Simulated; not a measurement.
# BNH₃Cl₂F: geometry relaxation

BNH₃Cl₂F, computed with UKS B3LYP-D4/6-31G*.

The input holds or restrains some coordinates. It belongs to a series of runs on one base structure; here: pulled along the bonds that form and break, towards end B. Figures and captions count atoms from 1; the log counts them from 0 in places.

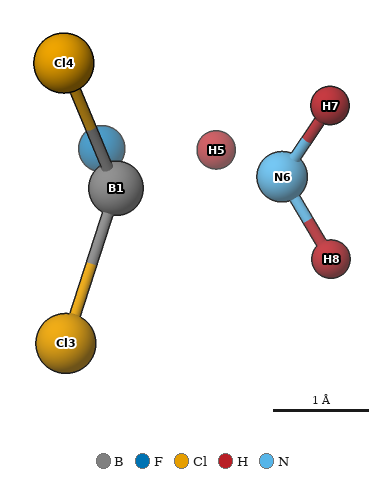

Figure 1. The structure as given in the input (ball-and-stick view, seen at a tilt; atoms are numbered from 1 in the order of the input).

**Key numbers**

- outcome: converged under the restraints of the input
- total energy: −29980.6302 eV
- mean-field energy: −29980.3329 eV
- largest force (length of the vector) at the end, held atoms and coordinates included: 2.199 eV/Å
- hardware: 2 threads of Intel Xeon (Granite Rapids), 16 GiB of memory available, shared host
- wall time: 17 s (CPU time 33 s)
- peak memory: 0.28 GiB

**The input**
```yaml
crystal:
  periodic: [false, false, false]
  atoms:
    - { symbol: B, position_ang: [-0.4416, -0.4783, -0.5292] }
    - { symbol: F, position_ang: [0.0883, 0.9074, -1.3252] }
    - { symbol: Cl, position_ang: [0.3846, -1.8606, -1.1647] }
    - { symbol: Cl, position_ang: [-2.1637, -0.4087, -0.3405] }
    - { symbol: H, position_ang: [0.5524, 1.1079, -0.2275] }
    - { symbol: "N", position_ang: [0.4416, 0.3027, 0.8337] }
    - { symbol: H, position_ang: [-0.1303, 0.6104, 1.6049] }
    - { symbol: H, position_ang: [1.2687, -0.1807, 1.1486] }
magnetization:
  spin_polarized: true
basis:
  gaussian: { orbitals: "6-31G*" }
hamiltonian:
  xc: b3lyp
  dispersion: d4
relax:
  f_tol: 0.15
  max_steps: 25
  restrain:
    - { distance: [0, 5], at: 1.55, k: 30.0 }
    - { distance: [4, 1], at: 0.88, k: 30.0 }
    - { distance: [0, 1], at: 2.71, k: 30.0 }
    - { distance: [4, 5], at: 2.32, k: 30.0 }
```

Launched with:
```bash
dft run input.yaml --threads 2 --pin off --max-ram 3072MiB --backend cpu --events-out ev --progress --plain --runs-dir out
```

**What the program printed**
```
The last accepted step is kept in [file] (removed where the run ends without a failure and the disk answers)
Engine: dft, x86_64-unknown-linux-gnu
Functional definition: B3LYP
  parameter a0 = 0.2
  parameter ax = 0.72
  parameter ac = 0.81
  exchange = (1 - a0 - ax)*slater_x + ax*b88_x + a0*exact_x
  correlation = (1 - ac)*vwn_rpa_c + ac*lyp_c
945 factors; integrals over basis functions are off by at most 5.0e-4 eV
mean field evaluation 1: about -29974.9727 eV, gradient 3.6e1 eV
mean field evaluation 2: about -29969.2449 eV, gradient 5.0e1 eV
mean field evaluation 4: about -29979.6529 eV, gradient 2.0e0 eV
mean field evaluation 8: about -29979.6865 eV, gradient 5.4e-2 eV
mean field -29979.68646488 eV, -1101.7331566228 hartree, gradient 7.7e-6 eV, S^2 0.000000; 0 other end points of the search recorded, 0 dependent functions left out
the calculation of the forces begins
reference -29979.68666782 eV, -1101.7331640809 hartree; 29, 29 occupied and 60, 60 virtual orbitals, 945 factors
relax step   1: F+E_penalty+E_count = -29979.99833122 eV  Δ(F+E_penalty+E_count) = +0.000e0 eV  max|allowed force component| = 3.186e0 eV/Å  E_restraint = 32.87713103 eV  max|allowed force component, restraints' pulls added| = 3.059e1 eV/Å  Δτ_max = 0.0000 Å  (28 SCF iters, accepted)
  distance B 0 - N 5 = 1.8021 Å
  distance H 4 - F 1 = 1.2085 Å
  distance B 0 - F 1 = 1.6836 Å
  distance H 4 - N 5 = 1.3367 Å
these checks for a lower state are left out or cut short: starts, cluster_reference, orbital_swaps, neighbouring_geometries, increment
945 factors; integrals over basis functions are off by at most 3.8e-4 eV
mean field evaluation 16: about -29978.2004 eV, gradient 1.1e1 eV
mean field -29979.45268078 eV, -1101.7245652157 hartree, gradient 8.7e-5 eV, S^2 0.000000; 0 other end points of the search recorded, 0 dependent functions left out
the calculation of the forces begins
reference -29979.45288479 eV, -1101.7245727130 hartree; 29, 29 occupied and 60, 60 virtual orbitals, 945 factors
relax step   2: F+E_penalty+E_count = -29979.76233391 eV  Δ(F+E_penalty+E_count) = +2.360e-1 eV  max|allowed force component| = 3.723e0 eV/Å  E_restraint = 15.15442344 eV  max|allowed force component, restraints' pulls added| = 2.226e1 eV/Å  Δτ_max = 0.1948 Å  (31 SCF iters, accepted)
  distance B 0 - N 5 = 1.6987 Å
  distance H 4 - F 1 = 1.0801 Å
  distance B 0 - F 1 = 2.0020 Å
  distance H 4 - N 5 = 1.6515 Å
these checks for a lower state are left out or cut short: starts, cluster_reference, orbital_swaps, neighbouring_geometries, increment
945 factors; integrals over basis functions are off by at most 3.4e-4 eV
mean field -29979.92572058 eV, -1101.7419491079 hartree, gradient 8.0e-5 eV, S^2 0.000000; 0 other end points of the search recorded, 0 dependent functions left out
the calculation of the forces begins
reference -29979.92592813 eV, -1101.7419567350 hartree; 29, 29 occupied and 60, 60 virtual orbitals, 945 factors
relax step   3: F+E_penalty+E_count = -29980.23307063 eV  Δ(F+E_penalty+E_count) = -4.707e-1 eV  max|allowed force component| = 3.171e0 eV/Å  E_restraint = 4.12737279 eV  max|allowed force component, restraints' pulls added| = 9.916e0 eV/Å  Δτ_max = 0.1949 Å  (29 SCF iters, accepted)
  distance B 0 - N 5 = 1.5881 Å
  distance H 4 - F 1 = 0.9316 Å
  distance B 0 - F 1 = 2.3275 Å
  distance H 4 - N 5 = 1.9668 Å
these checks for a lower state are left out or cut short: starts, cluster_reference, orbital_swaps, neighbouring_geometries, increment
945 factors; integrals over basis functions are off by at most 3.6e-4 eV
mean field evaluation 32: about -29980.2508 eV, gradient 4.3e-3 eV
mean field -29980.25078598 eV, -1101.7538950408 hartree, gradient 1.0e-5 eV, S^2 0.000000; 0 other end points of the search recorded, 0 dependent functions left out
the calculation of the forces begins
reference -29980.25099406 eV, -1101.7539026877 hartree; 29, 29 occupied and 60, 60 virtual orbitals, 945 factors
relax step   4: F+E_penalty+E_count = -29980.55191139 eV  Δ(F+E_penalty+E_count) = -3.188e-1 eV  max|allowed force component| = 2.281e0 eV/Å  E_restraint = 0.15327881 eV  max|allowed force component, restraints' pulls added| = 2.139e0 eV/Å  Δτ_max = 0.1952 Å  (29 SCF iters, accepted)
  distance B 0 - N 5 = 1.4574 Å
  distance H 4 - F 1 = 0.9004 Å
  distance B 0 - F 1 = 2.6838 Å
  distance H 4 - N 5 = 2.2967 Å
these checks for a lower state are left out or cut short: starts, cluster_reference, orbital_swaps, neighbouring_geometries, increment
945 factors; integrals over basis functions are off by at most 3.5e-4 eV
mean field -29980.25395441 eV, -1101.7540114784 hartree, gradient 7.9e-5 eV, S^2 0.000000; 0 other end points of the search recorded, 0 dependent functions left out
the calculation of the forces begins
reference -29980.25416486 eV, -1101.7540192126 hartree; 29, 29 occupied and 60, 60 virtual orbitals, 945 factors
relax step   5: F+E_penalty+E_count = -29980.54833178 eV  Δ(F+E_penalty+E_count) = +3.580e-3 eV  max|allowed force component| = 2.232e0 eV/Å  E_restraint = 0.13144375 eV  max|allowed force component, restraints' pulls added| = 1.433e0 eV/Å  Δτ_max = 0.1823 Å  (30 SCF iters, accepted)
  distance B 0 - N 5 = 1.4672 Å
  distance H 4 - F 1 = 0.9214 Å
  distance B 0 - F 1 = 2.6995 Å
  distance H 4 - N 5 = 2.3112 Å
these checks for a lower state are left out or cut short: starts, cluster_reference, orbital_swaps, neighbouring_geometries, increment
945 factors; integrals over basis functions are off by at most 3.5e-4 eV
mean field -29980.27447862 eV, -1101.7547657293 hartree, gradient 8.4e-5 eV, S^2 0.000000; 0 other end points of the search recorded, 0 dependent functions left out
the calculation of the forces begins
reference -29980.27468940 eV, -1101.7547734753 hartree; 29, 29 occupied and 60, 60 virtual orbitals, 945 factors
relax step   6: F+E_penalty+E_count = -29980.57150453 eV  Δ(F+E_penalty+E_count) = -2.317e-2 eV  max|allowed force component| = 1.691e0 eV/Å  E_restraint = 0.25882700 eV  max|allowed force component, restraints' pulls added| = 4.359e0 eV/Å  Δτ_max = 0.1954 Å  (30 SCF iters, rejected (line search))
  distance B 0 - N 5 = 1.4682 Å
  distance H 4 - F 1 = 0.9827 Å
  distance B 0 - F 1 = 2.7106 Å
  distance H 4 - N 5 = 2.3229 Å
these checks for a lower state are left out or cut short: starts, cluster_reference, orbital_swaps, neighbouring_geometries, increment
945 factors; integrals over basis functions are off by at most 3.4e-4 eV
mean field -29980.33369856 eV, -1101.7569420222 hartree, gradient 6.8e-6 eV, S^2 0.000000; 0 other end points of the search recorded, 0 dependent functions left out
the calculation of the forces begins
reference -29980.33390950 eV, -1101.7569497737 hartree; 29, 29 occupied and 60, 60 virtual orbitals, 945 factors
relax step   7: F+E_penalty+E_count = -29980.63040316 eV  Δ(F+E_penalty+E_count) = -8.207e-2 eV  max|allowed force component| = 1.659e0 eV/Å  E_restraint = 0.11305389 eV  max|allowed force component, restraints' pulls added| = 5.257e-1 eV/Å  Δτ_max = 0.0977 Å  (29 SCF iters, accepted)
  distance B 0 - N 5 = 1.4731 Å
  distance H 4 - F 1 = 0.9192 Å
  distance B 0 - F 1 = 2.7128 Å
  distance H 4 - N 5 = 2.3111 Å
these checks for a lower state are left out or cut short: starts, cluster_reference, orbital_swaps, neighbouring_geometries, increment
945 factors; integrals over basis functions are off by at most 3.3e-4 eV
mean field -29980.33273345 eV, -1101.7569065550 hartree, gradient 1.1e-5 eV, S^2 0.000000; 0 other end points of the search recorded, 0 dependent functions left out
the calculation of the forces begins
reference -29980.33294410 eV, -1101.7569142962 hartree; 29, 29 occupied and 60, 60 virtual orbitals, 945 factors
relax step   8: F+E_penalty+E_count = -29980.62998567 eV  Δ(F+E_penalty+E_count) = +4.175e-4 eV  max|allowed force component| = 1.708e0 eV/Å  E_restraint = 0.10650992 eV  max|allowed force component, restraints' pulls added| = 1.368e-1 eV/Å  Δτ_max = 0.0794 Å  (29 SCF iters, accepted)
  distance B 0 - N 5 = 1.4754 Å
  distance H 4 - F 1 = 0.9188 Å
  distance B 0 - F 1 = 2.7128 Å
  distance H 4 - N 5 = 2.3145 Å
945 factors; integrals over basis functions are off by at most 3.3e-4 eV
mean field evaluation 64: about -29966.9565 eV, gradient 5.7e1 eV
```

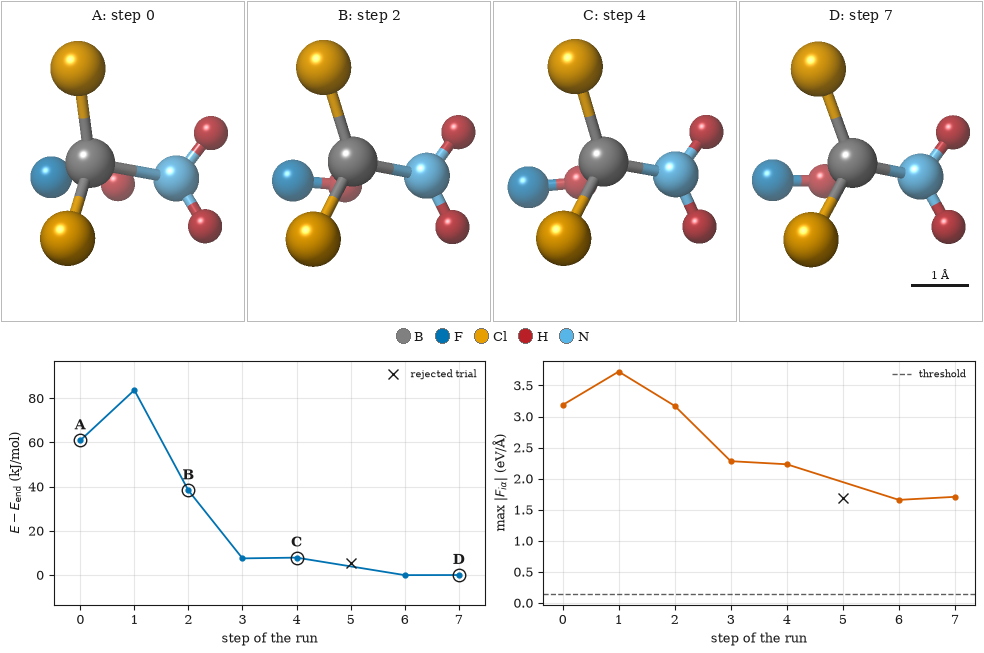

Figure 2. Frames of the restrained relaxation (ball-and-stick view, seen at a tilt) above the curves, on which the letters mark them (the first geometry is step 0 here and step 1 in the log).

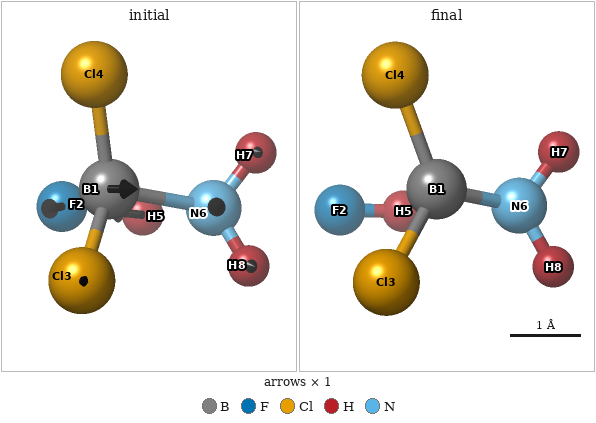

Figure 3. Before (left) and after (right) the restrained relaxation, at one scale (ball-and-stick view, seen at a tilt). The black arrows give the displacements, at true length. H5 moves most after the best rigid fit: 0.67 Å. By element the largest moves are H 0.67 Å, F 0.62 Å, B 0.49 Å, N 0.37 Å, Cl 0.12 Å. Distances before and after: B1–N6 1.802 → 1.475 Å, F2–H5 1.209 → 0.919 Å, B1–Cl3 1.731 → 1.765 Å, N6–H7 1.008 → 1.015 Å. New bonds form: F2–H5 (1.21 → 0.92 Å). Among the angles that change: Cl3–B1–N6 112.9° → 119.3°, B1–N6–H8 115.5° → 120.5°, B1–N6–H7 115.6° → 120.5°. Over 7 geometry steps the energy falls by 60.9 kJ/mol. The largest force component goes from 3.2 to 1.7 eV/Å. The line search rejected the trial step at point 5 (counted from 0) and went back. (Atoms are counted from 1 in the order of the input.)

```
mean field -29980.33273345 eV, -1101.7569065550 hartree, gradient 1.1e-5 eV, S^2 0.000000; 1 other end points of the search recorded, 0 dependent functions left out
the calculation of the forces begins
reference -29980.33294410 eV, -1101.7569142962 hartree; 29, 29 occupied and 60, 60 virtual orbitals, 945 factors
Total energy: -29980.63019632 eV, -1101.7678381136 hartree
Atom 0 at    -0.416544    -0.714081    -0.107071 Å, force     1.056931     0.895483     1.707605 eV/Å
Atom 1 at     0.249707     1.420845    -1.642447 Å, force    -0.291415    -0.044583    -1.124943 eV/Å
Atom 2 at     0.403592    -1.941470    -1.074266 Å, force     0.008301     0.070608     0.012420 eV/Å
Atom 3 at    -2.136340    -0.377619    -0.316781 Å, force     0.030482     0.009169     0.016223 eV/Å
Atom 4 at     0.504526     1.500228    -0.763296 Å, force     0.338134    -0.021128     1.208529 eV/Å
Atom 5 at     0.325360    -0.026489     0.967038 Å, force    -1.090896    -0.839934    -1.614430 eV/Å
Atom 6 at    -0.170129     0.495565     1.682703 Å, force     0.036041    -0.095293    -0.125329 eV/Å
Atom 7 at     1.239828    -0.356880     1.254220 Å, force    -0.087577     0.025678    -0.080075 eV/Å
Dipole moment:     0.329336     0.181877     0.776070 e Å
```

**Trajectory as extended XYZ (Å, eV, eV/Å), 8 frames, from step=1 to step=8**
```
8
Properties=species:S:1:pos:R:3:forces:R:3 step=1 energy=-29979.99833
B    -0.4416   -0.4783   -0.5292    2.1518   3.0417   1.5180
F     0.0883    0.9074   -1.3252   -0.5788  -0.8731  -0.2602
Cl    0.3846   -1.8606   -1.1647    0.4729  -0.9093  -0.3867
Cl   -2.1637   -0.4087   -0.3405   -1.0365  -0.0257   0.1123
H     0.5524    1.1079   -0.2275   -0.0922  -1.1978   1.7832
N     0.4416    0.3027    0.8337   -0.9983   0.0436  -3.1856
H    -0.1303    0.6104    1.6049   -0.1986   0.0925   0.2881
H     1.2687   -0.1807    1.1486    0.2797  -0.1718   0.1308
8
Properties=species:S:1:pos:R:3:forces:R:3 step=2 energy=-29979.76233
B    -0.4485   -0.5697   -0.3887    2.1107   2.1204   2.9508
F     0.1538    1.0580   -1.3867    0.5973   0.1529   1.6091
Cl    0.3896   -1.8767   -1.1690    0.2293  -0.3799  -0.2822
Cl   -2.1802   -0.4124   -0.3378   -0.4847   0.0410  -0.0398
H     0.5546    1.2075   -0.3949   -0.8873  -0.9158  -1.1861
N     0.3885    0.1785    0.8861   -1.5057  -0.5424  -3.7230
H    -0.1357    0.6071    1.6261   -0.3166  -0.0774   0.4291
H     1.2779   -0.1922    1.1650    0.2570  -0.3989   0.2420
8
Properties=species:S:1:pos:R:3:forces:R:3 step=3 energy=-29980.23307
B    -0.4580   -0.6756   -0.2308    2.0160   1.7895   3.1714
F     0.2212    1.2009   -1.4286   -0.2640   0.2422  -1.2564
Cl    0.3925   -1.8780   -1.1737    0.0734  -0.1443  -0.0649
Cl   -2.1842   -0.4097   -0.3401   -0.1525  -0.0105   0.0180
H     0.5542    1.3033   -0.5646    0.2622  -0.1171   1.0236
N     0.3339    0.0527    0.9372   -1.7993  -1.4218  -3.0903
H    -0.1419    0.6060    1.6326   -0.1759  -0.1060   0.1348
H     1.2824   -0.1994    1.1681    0.0402  -0.2321   0.0639
8
Properties=species:S:1:pos:R:3:forces:R:3 step=4 energy=-29980.55191
B    -0.4621   -0.7771   -0.0641    1.0094   1.2124   1.0071
F     0.2705    1.3469   -1.5319   -0.7196   0.0132  -2.2814
Cl    0.3946   -1.8695   -1.1596   -0.0135  -0.1246   0.2277
Cl   -2.1715   -0.4076   -0.3288    0.0138  -0.1416   0.2231
H     0.5806    1.4206   -0.6898    0.7294   0.0516   2.1962
N     0.2675   -0.1015    1.0014   -0.4651  -0.2626  -0.9447
H    -0.1534    0.5980    1.6191   -0.0043  -0.5282  -0.3069
H     1.2738   -0.2098    1.1537   -0.5502  -0.2201  -0.1212
8
Properties=species:S:1:pos:R:3:forces:R:3 step=5 energy=-29980.54833
B    -0.4311   -0.6565   -0.1547    0.6931  -0.2278   2.2317
F     0.3772    1.4477   -1.6401   -0.1882  -0.0151  -0.9379
Cl    0.3832   -1.9213   -1.0982    0.0003   0.3824  -0.0784
Cl   -2.1962   -0.4719   -0.2459    0.2901   0.2700  -0.1606
H     0.5018    1.4302   -0.7273    0.2083  -0.0291   1.0855
N     0.2751   -0.0891    0.9995   -0.7595  -0.1126  -1.8563
H    -0.1643    0.5293    1.6727   -0.1048  -0.1536  -0.1360
H     1.2543   -0.2682    1.1940   -0.1393  -0.1142  -0.1479
8
Properties=species:S:1:pos:R:3:forces:R:3 step=6 energy=-29980.57150 accepted=F
B    -0.4556   -0.7494   -0.0937    0.8968   1.0167   1.4797
F     0.1994    1.4265   -1.5715    1.1192   0.0898   1.6912
Cl    0.3997   -1.9101   -1.1250   -0.0669   0.1187   0.1635
Cl   -2.1909   -0.4405   -0.3052    0.2658  -0.0883   0.1125
H     0.6972    1.4285   -0.7242   -1.1615  -0.1376  -1.6763
N     0.2698   -0.0776    0.9918   -0.7594  -0.6050  -1.5644
H    -0.1726    0.5623    1.6436   -0.0940  -0.2018  -0.1510
H     1.2530   -0.2396    1.1842   -0.1998  -0.1925  -0.0552
8
Properties=species:S:1:pos:R:3:forces:R:3 step=7 energy=-29980.63040
B    -0.4298   -0.6941   -0.1055    0.9547   0.7114   1.6585
F     0.3008    1.3962   -1.6727   -0.2756  -0.0304  -1.0856
Cl    0.4128   -1.8767   -1.1193   -0.0783   0.1631   0.1029
Cl   -2.1708   -0.4065   -0.2765    0.2291   0.0100   0.0094
H     0.5226    1.4556   -0.7826    0.3002  -0.0016   1.2109
N     0.3056   -0.0231    0.9803   -0.8964  -0.7266  -1.3785
H    -0.1812    0.4718    1.7254    0.0129  -0.1394  -0.3043
H     1.2401   -0.3231    1.2509   -0.2465   0.0134  -0.2133
8
Properties=species:S:1:pos:R:3:forces:R:3 step=8 energy=-29980.62999
B    -0.4165   -0.7141   -0.1071    1.0569   0.8955   1.7076
F     0.2497    1.4208   -1.6424   -0.2914  -0.0446  -1.1249
Cl    0.4036   -1.9415   -1.0743    0.0083   0.0706   0.0124
Cl   -2.1363   -0.3776   -0.3168    0.0305   0.0092   0.0162
H     0.5045    1.5002   -0.7633    0.3381  -0.0211   1.2085
N     0.3254   -0.0265    0.9670   -1.0909  -0.8399  -1.6144
H    -0.1701    0.4956    1.6827    0.0360  -0.0953  -0.1253
H     1.2398   -0.3569    1.2542   -0.0876   0.0257  -0.0801
```
